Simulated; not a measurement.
# Where in k electrons pass: TaN/MgO/TaN

Electrons pass TaN/MgO/TaN along the stacking direction (PBE). Each point is one wave vector in the plane, which is kept on the way through; one spin is counted, at the Fermi level. The mesh has 18 × 18 points. The parts are TaN rock salt (111), MgO rock salt (111) and TaN rock salt (111). To fit on one net, parts of the stack are strained in the plane by up to 3.9 %. Spin–orbit coupling is left out. The barrier has six atomic layers.

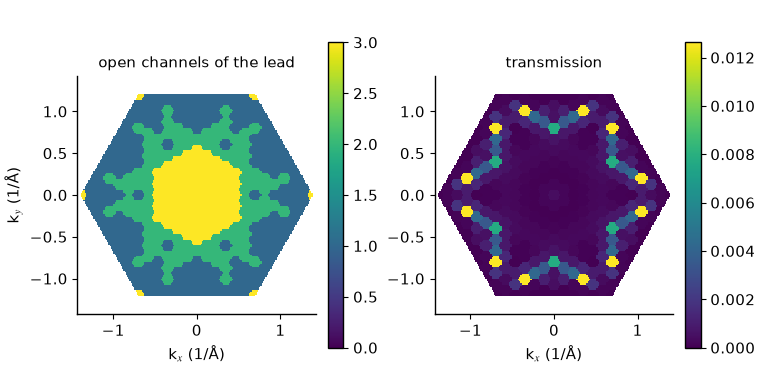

Averaged over the zone the lead offers 1.70 channels a cell and 0.0013 passes, 0.074 %. PBE makes the gap of a barrier too small, which as a rule lets too much through.

Unless a measurement is named, the values are calculated.

Run time: 3.6 min on 4 threads of Arm Neoverse V1, shared host (SCF, transmission and DOS, PBE, Mg3Ta16N14O3, 36 atoms, k-mesh 12×12×1, cutoff 420 eV).
